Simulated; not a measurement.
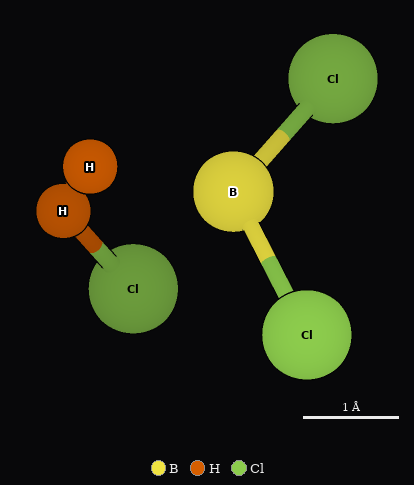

**Figure 1.** The input geometry (ball-and-stick view, seen at a tilt). Bond lengths as drawn: B–Cl 1.86 Å and Cl–H 1.53 Å.

BH2Cl3: geometry relaxation

System: BH2Cl3.
Method: RKS B3LYP-D4/def2-SVP.

The input holds or restrains some coordinates. It belongs to a series of runs on one base structure; here: pulled along the bonds that form and break, towards end A.

Input
```yaml
crystal:
  periodic: [false, false, false]
  atoms:
    - { symbol: B, position_ang: [0.0, 0.0, 0.0] }
    - { symbol: H, position_ang: [0.0, 0.0, 1.54] }
    - { symbol: Cl, position_ang: [1.6108, 0.0, -0.93] }
    - { symbol: Cl, position_ang: [-1.6108, 0.0, -0.93] }
    - { symbol: Cl, position_ang: [0.0903, -2.0478, 0.6811] }
    - { symbol: H, position_ang: [0.0386, -0.8759, 1.6586] }
basis:
  gaussian: { orbitals: def2-SVP }
hamiltonian:
  xc: b3lyp
  dispersion: d4
relax:
  f_tol: 0.15
  max_steps: 25
  restrain:
    - { distance: [0, 4], at: 3.06, k: 30.0 }
    - { distance: [5, 1], at: 1.86, k: 30.0 }
    - { distance: [0, 1], at: 1.19, k: 30.0 }
    - { distance: [5, 4], at: 1.37, k: 30.0 }
output:
  orbitals: {}
```

Hardware: 1 thread of Arm Neoverse V2, 24 GiB of memory available, shared host.

Run as:
```bash
dft run input.yaml --threads 1 --pin off --max-ram 2048MiB --backend cpu --events-out ev --progress --plain --runs-dir out
```

Output
```
The last accepted step is kept in [file] (removed where the run ends without a failure and the disk answers)
Engine: dft, aarch64-unknown-linux-gnu
Functional definition: B3LYP
  parameter a0 = 0.2
  parameter ax = 0.72
  parameter ac = 0.81
  exchange = (1 - a0 - ax)*slater_x + ax*b88_x + a0*exact_x
  correlation = (1 - ac)*vwn_rpa_c + ac*lyp_c
794 factors; integrals over basis functions are off by at most 4.1e-4 eV
mean field evaluation 1: about -38264.7827 eV, gradient 1.2e1 eV
mean field evaluation 2: about -38264.5672 eV, gradient 1.5e1 eV
mean field evaluation 4: about -38265.1708 eV, gradient 4.3e-1 eV
mean field evaluation 8: about -38265.2067 eV, gradient 4.2e-2 eV
mean field evaluation 16: about -38265.2067 eV, gradient 2.2e-5 eV
mean field -38265.20669280 eV, -1406.2204088717 hartree, gradient 2.2e-5 eV, S^2 0.000000; 0 other end points of the search recorded, 0 dependent functions left out
the calculation of the forces begins
reference -38265.20690459 eV, -1406.2204166549 hartree; 29, 29 occupied and 49, 49 virtual orbitals, 794 factors
relax step   1: F+E_penalty+E_count = -38265.49801576 eV  Δ(F+E_penalty+E_count) = +0.000e0 eV  max|allowed force component| = 3.772e0 eV/Å  E_restraint = 28.62444092 eV  max|allowed force component, restraints' pulls added| = 3.423e1 eV/Å  Δτ_max = 0.0000 Å  (26 SCF iters, accepted)
  distance B 0 - Cl 4 = 2.1600 Å
  distance H 5 - H 1 = 0.8847 Å
  distance B 0 - H 1 = 1.5400 Å
  distance H 5 - Cl 4 = 1.5269 Å
these checks for a lower state are left out or cut short: starts, cluster_reference, orbital_swaps, neighbouring_geometries, increment
795 factors; integrals over basis functions are off by at most 1.4e-3 eV
mean field -38266.09727699 eV, -1406.2531372371 hartree, gradient 7.5e-6 eV, S^2 0.000000; 0 other end points of the search recorded, 0 dependent functions left out
the calculation of the forces begins
reference -38266.09749191 eV, -1406.2531451353 hartree; 29, 29 occupied and 49, 49 virtual orbitals, 795 factors
relax step   2: F+E_penalty+E_count = -38266.38719413 eV  Δ(F+E_penalty+E_count) = -8.892e-1 eV  max|allowed force component| = 2.427e0 eV/Å  E_restraint = 13.03940427 eV  max|allowed force component, restraints' pulls added| = 2.340e1 eV/Å  Δτ_max = 0.1917 Å  (35 SCF iters, accepted)
  distance B 0 - Cl 4 = 2.4322 Å
  distance H 5 - H 1 = 1.2242 Å
  distance B 0 - H 1 = 1.4349 Å
  distance H 5 - Cl 4 = 1.4747 Å
these checks for a lower state are left out or cut short: starts, cluster_reference, orbital_swaps, neighbouring_geometries, increment
795 factors; integrals over basis functions are off by at most 1.1e-3 eV
mean field -38266.95884225 eV, -1406.2847991763 hartree, gradient 9.7e-6 eV, S^2 0.000000; 0 other end points of the search recorded, 0 dependent functions left out
the calculation of the forces begins
reference -38266.95905966 eV, -1406.2848071661 hartree; 29, 29 occupied and 49, 49 virtual orbitals, 795 factors
relax step   3: F+E_penalty+E_count = -38267.23189145 eV  Δ(F+E_penalty+E_count) = -8.447e-1 eV  max|allowed force component| = 1.923e0 eV/Å  E_restraint = 3.13096226 eV  max|allowed force component, restraints' pulls added| = 1.057e1 eV/Å  Δτ_max = 0.1916 Å  (29 SCF iters, accepted)
  distance B 0 - Cl 4 = 2.7200 Å
  distance H 5 - H 1 = 1.5736 Å
  distance B 0 - H 1 = 1.2946 Å
  distance H 5 - Cl 4 = 1.3819 Å
these checks for a lower state are left out or cut short: starts, cluster_reference, orbital_swaps, neighbouring_geometries, increment
794 factors; integrals over basis functions are off by at most 1.2e-3 eV
mean field evaluation 32: about -38267.3290 eV, gradient 7.9e0 eV
mean field -38267.53741835 eV, -1406.3060614560 hartree, gradient 1.6e-5 eV, S^2 0.000000; 0 other end points of the search recorded, 0 dependent functions left out
the calculation of the forces begins
reference -38267.53763847 eV, -1406.3060695451 hartree; 29, 29 occupied and 49, 49 virtual orbitals, 794 factors
relax step   4: F+E_penalty+E_count = -38267.79659827 eV  Δ(F+E_penalty+E_count) = -5.647e-1 eV  max|allowed force component| = 1.717e0 eV/Å  E_restraint = 0.09640322 eV  max|allowed force component, restraints' pulls added| = 2.811e0 eV/Å  Δτ_max = 0.1943 Å  (27 SCF iters, accepted)
  distance B 0 - Cl 4 = 2.9926 Å
  distance H 5 - H 1 = 1.8591 Å
  distance B 0 - H 1 = 1.1754 Å
  distance H 5 - Cl 4 = 1.3292 Å
these checks for a lower state are left out or cut short: starts, cluster_reference, orbital_swaps, neighbouring_geometries, increment
794 factors; integrals over basis functions are off by at most 1.2e-3 eV
mean field -38267.76946011 eV, -1406.3145888332 hartree, gradient 6.9e-6 eV, S^2 0.000000; 0 other end points of the search recorded, 0 dependent functions left out
the calculation of the forces begins
reference -38267.76967945 eV, -1406.3145968939 hartree; 29, 29 occupied and 49, 49 virtual orbitals, 794 factors
relax step   5: F+E_penalty+E_count = -38268.01566194 eV  Δ(F+E_penalty+E_count) = -2.191e-1 eV  max|allowed force component| = 1.002e0 eV/Å  E_restraint = 0.03374368 eV  max|allowed force component, restraints' pulls added| = 9.686e-1 eV/Å  Δτ_max = 0.2000 Å  (34 SCF iters, accepted)
  distance B 0 - Cl 4 = 3.0380 Å
  distance H 5 - H 1 = 1.8654 Å
  distance B 0 - H 1 = 1.1924 Å
  distance H 5 - Cl 4 = 1.3284 Å
these checks for a lower state are left out or cut short: starts, cluster_reference, orbital_swaps, neighbouring_geometries, increment
794 factors; integrals over basis functions are off by at most 1.2e-3 eV
mean field -38267.78364164 eV, -1406.3151099947 hartree, gradient 8.0e-6 eV, S^2 0.000000; 0 other end points of the search recorded, 0 dependent functions left out
the calculation of the forces begins
reference -38267.78386105 eV, -1406.3151180581 hartree; 29, 29 occupied and 49, 49 virtual orbitals, 794 factors
relax step   6: F+E_penalty+E_count = -38268.02935568 eV  Δ(F+E_penalty+E_count) = -1.369e-2 eV  max|allowed force component| = 1.101e0 eV/Å  E_restraint = 0.02146158 eV  max|allowed force component, restraints' pulls added| = 1.597e-1 eV/Å  Δτ_max = 0.0639 Å  (28 SCF iters, accepted)
  distance B 0 - Cl 4 = 3.0657 Å
  distance H 5 - H 1 = 1.8634 Å
  distance B 0 - H 1 = 1.1939 Å
  distance H 5 - Cl 4 = 1.3330 Å
these checks for a lower state are left out or cut short: starts, cluster_reference, orbital_swaps, neighbouring_geometries, increment
794 factors; integrals over basis functions are off by at most 1.2e-3 eV
mean field -38267.78884664 eV, -1406.3153012752 hartree, gradient 6.9e-6 eV, S^2 0.000000; 0 other end points of the search recorded, 0 dependent functions left out
the calculation of the forces begins
reference -38267.78906642 eV, -1406.3153093517 hartree; 29, 29 occupied and 49, 49 virtual orbitals, 794 factors
relax step   7: F+E_penalty+E_count = -38268.03372407 eV  Δ(F+E_penalty+E_count) = -4.368e-3 eV  max|allowed force component| = 1.066e0 eV/Å  E_restraint = 0.02297172 eV  max|allowed force component, restraints' pulls added| = 7.291e-2 eV/Å  Δτ_max = 0.0423 Å  (28 SCF iters, accepted)
  distance B 0 - Cl 4 = 3.0647 Å
  distance H 5 - H 1 = 1.8634 Å
  distance B 0 - H 1 = 1.1944 Å
  distance H 5 - Cl 4 = 1.3316 Å
794 factors; integrals over basis functions are off by at most 1.2e-3 eV
mean field evaluation 64: about -38267.4791 eV, gradient 1.0e1 eV
```

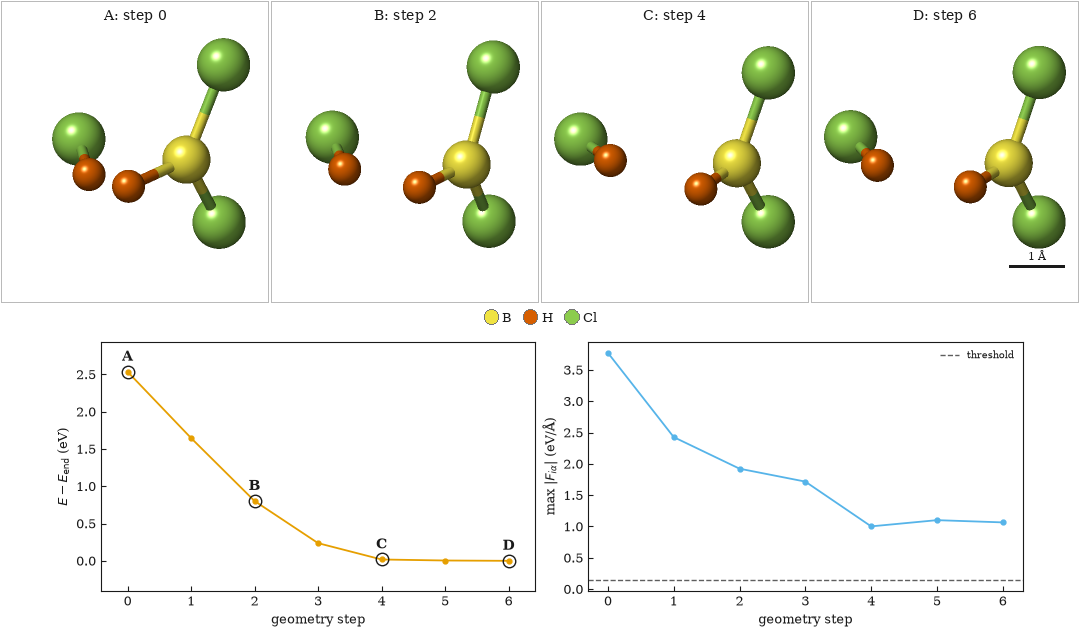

**Figure 2.** Frames of the restrained relaxation (ball-and-stick view, seen at a tilt) above the curves, on which the letters mark them (the first geometry is step 0 here and step 1 in the log).

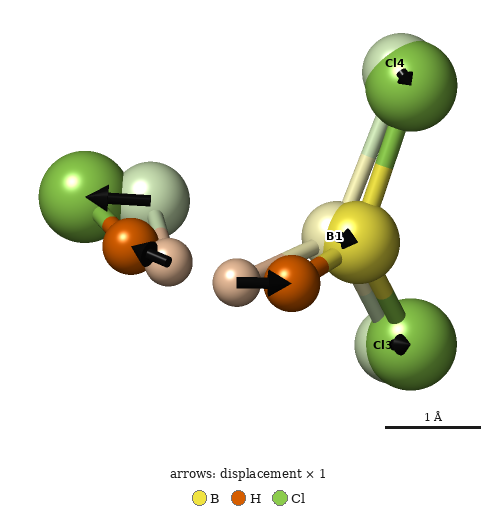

**Figure 3.** Start (faint) and end (solid) with the displacements as black arrows, at true length (ball-and-stick view, seen at a tilt). The two geometries are laid on each other by the best rigid fit. The largest move after the best rigid fit is that of Cl5, 0.70 Å. By element the largest moves are Cl 0.70 Å, H 0.58 Å, B 0.25 Å. Among the contacts that change: B1–H2 1.540 → 1.194 Å, Cl5–H6 1.527 → 1.332 Å, B1–Cl3 1.860 → 1.745 Å, B1–Cl4 1.860 → 1.746 Å. New bonds form: B1–H2 (1.54 → 1.19 Å). After 6 geometry steps the energy has fallen by 2.536 eV. Largest force component: 3.8 eV/Å at the start, 1.1 eV/Å at the end. (Atoms are counted from 1 in the order of the input.)

```
mean field -38267.78884664 eV, -1406.3153012752 hartree, gradient 6.9e-6 eV, S^2 0.000000; 1 other end points of the search recorded, 0 dependent functions left out
the calculation of the forces begins
reference -38267.78906642 eV, -1406.3153093517 hartree; 29, 29 occupied and 49, 49 virtual orbitals, 794 factors
Total energy: -38268.03394385 eV, -1406.3243084314 hartree
Atom 0 at     0.005314     0.243091    -0.066268 Å, force    -0.010174     0.139717    -0.249228 eV/Å
Atom 1 at     0.016916     0.380941     1.120135 Å, force    -0.005125     0.089618     0.138331 eV/Å
Atom 2 at     1.518477     0.257169    -0.934937 Å, force    -0.017636     0.001206    -0.001894 eV/Å
Atom 3 at    -1.527887     0.174585    -0.897972 Å, force     0.026389     0.002845     0.004345 eV/Å
Atom 4 at     0.090031    -2.586927     1.106783 Å, force    -0.050552     0.832169     0.532304 eV/Å
Atom 5 at     0.026049    -1.392560     1.691959 Å, force     0.057098    -1.065556    -0.423858 eV/Å
Dipole moment:    -0.008281     0.163468     0.191554 e Å
```

Trajectory as extended XYZ (Å, eV, eV/Å), 7 frames, from step=1 to step=7
```
6
Properties=species:S:1:pos:R:3:forces:R:3 step=1 energy=-38265.49802
B     0.0000    0.0000    0.0000    0.0847  -2.3512  -0.5459
H     0.0000    0.0000    1.5400   -0.1424   3.7724  -1.4079
Cl    1.6108    0.0000   -0.9300   -1.5154   1.0435   1.0907
Cl   -1.6108    0.0000   -0.9300    1.6093   0.8097   1.2420
Cl    0.0903   -2.0478    0.6811   -0.1151  -1.6201   0.0796
H     0.0386   -0.8759    1.6586    0.0789  -1.6543  -0.4585
6
Properties=species:S:1:pos:R:3:forces:R:3 step=2 energy=-38266.38719
B    -0.0039    0.1222    0.0120    0.0635  -1.2131   0.0136
H    -0.0071    0.1671    1.4462   -0.0331   1.4482  -2.4271
Cl    1.5978    0.0109   -0.9202   -1.6287   0.8686   1.0605
Cl   -1.5988    0.0088   -0.9199    1.6268   0.7140   1.1180
Cl    0.0951   -2.1950    0.7445   -0.1265   0.3476   1.7966
H     0.0458   -1.0376    1.6570    0.0981  -2.1653  -1.5615
6
Properties=species:S:1:pos:R:3:forces:R:3 step=3 energy=-38267.23189
B    -0.0092    0.2758    0.0215    0.1148  -1.5777  -0.5726
H    -0.0126    0.3072    1.3157   -0.0046   0.9477  -1.8645
Cl    1.5754    0.0207   -0.9068   -1.6017   0.9530   1.0053
Cl   -1.5781    0.0172   -0.9071    1.5024   0.8449   0.9889
Cl    0.0995   -2.3198    0.8273   -0.0967   0.7551   1.6135
H     0.0539   -1.2247    1.6690    0.0858  -1.9230  -1.1706
6
Properties=species:S:1:pos:R:3:forces:R:3 step=4 energy=-38267.79660
B    -0.0121    0.3597   -0.0195    0.1564  -1.5574  -1.7166
H    -0.0126    0.3908    1.1555   -0.0056   0.7438   0.5370
Cl    1.5377    0.0915   -0.8916   -0.8864   0.6912   0.4959
Cl   -1.5468    0.0829   -0.8930    0.7397   0.6279   0.4370
Cl    0.1029   -2.4681    0.9528   -0.0489   0.5187   0.8121
H     0.0599   -1.3804    1.7156    0.0447  -1.0241  -0.5654
6
Properties=species:S:1:pos:R:3:forces:R:3 step=5 energy=-38268.01566
B     0.0041    0.2233   -0.0391    0.3190   0.3351  -0.7103
H     0.0395    0.4184    1.1368   -0.0500  -0.0214   0.2046
Cl    1.5224    0.2320   -0.9394   -0.3767  -0.0395   0.2423
Cl   -1.5313    0.1675   -0.8751    0.1079  -0.0483   0.1163
Cl    0.1454   -2.5859    1.1088   -0.1632   0.7762   0.4376
H    -0.0511   -1.3789    1.6277    0.1629  -1.0020  -0.2904
6
Properties=species:S:1:pos:R:3:forces:R:3 step=6 energy=-38268.02936
B     0.0066    0.2424   -0.0553    0.0111   0.1624  -0.3412
H     0.0227    0.4043    1.1275   -0.0131   0.0557   0.1658
Cl    1.5181    0.2425   -0.9298   -0.0468   0.0024   0.0224
Cl   -1.5281    0.1625   -0.8853    0.0434   0.0023   0.0274
Cl    0.1036   -2.5930    1.1065   -0.0836   0.8784   0.5144
H     0.0060   -1.3825    1.6561    0.0890  -1.1012  -0.3888
6
Properties=species:S:1:pos:R:3:forces:R:3 step=7 energy=-38268.03372
B     0.0053    0.2431   -0.0663   -0.0102   0.1397  -0.2492
H     0.0169    0.3809    1.1201   -0.0051   0.0896   0.1383
Cl    1.5185    0.2572   -0.9349   -0.0176   0.0012  -0.0019
Cl   -1.5279    0.1746   -0.8980    0.0264   0.0028   0.0043
Cl    0.0900   -2.5869    1.1068   -0.0506   0.8322   0.5323
H     0.0260   -1.3926    1.6920    0.0571  -1.0656  -0.4239
```

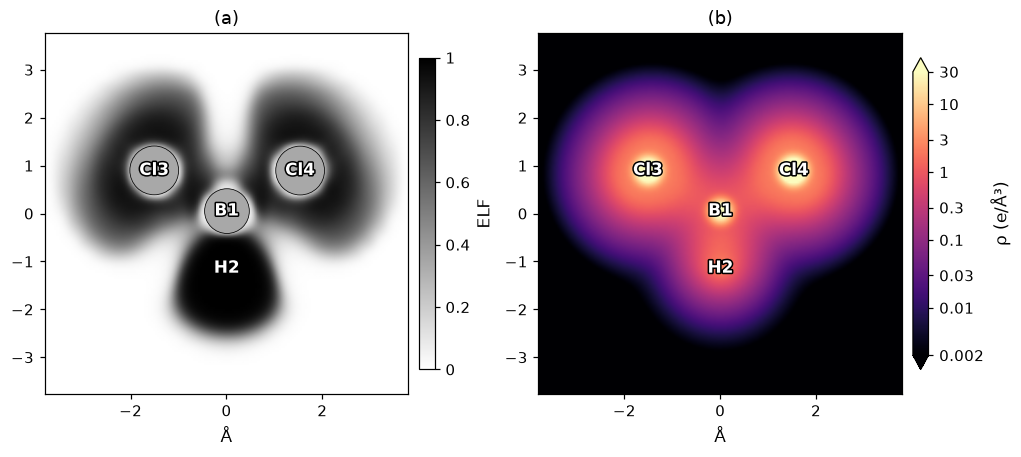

**Figure 4.** (a) electron localisation function; (b) total electron density on the plane of atoms H2, B1 and Cl4. Grey discs, where drawn, cover atomic cores. The section cuts through B, H and Cl sites. B–H (1.19 Å): ρ at the midpoint is about 1.3 e/Å³; the ELF climbs to about 1 towards the hydrogen, as it does in any bond to H (a covalent bond by its length).

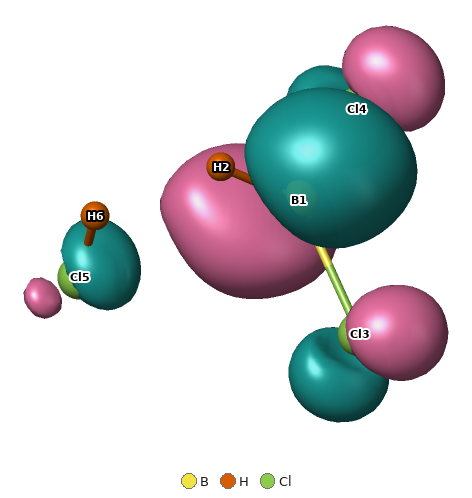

**Figure 5.** One frontier orbital at ±0.15 Å⁻³ᐟ² (teal and pink are the two phases), seen at a tilt. The LUMO, at −1.64 eV. It lies mainly on B1 (50 %), Cl3 (15 %) and Cl4 (15 %).

Results in brief

- outcome: converged under the restraints of the input
- total energy: −38268.0339 eV
- mean-field energy: −38267.7891 eV
- largest force (length of the vector) at the end, held atoms and coordinates included: 1.148 eV/Å
- wall time: 18 s
- peak memory: 0.15 GiB
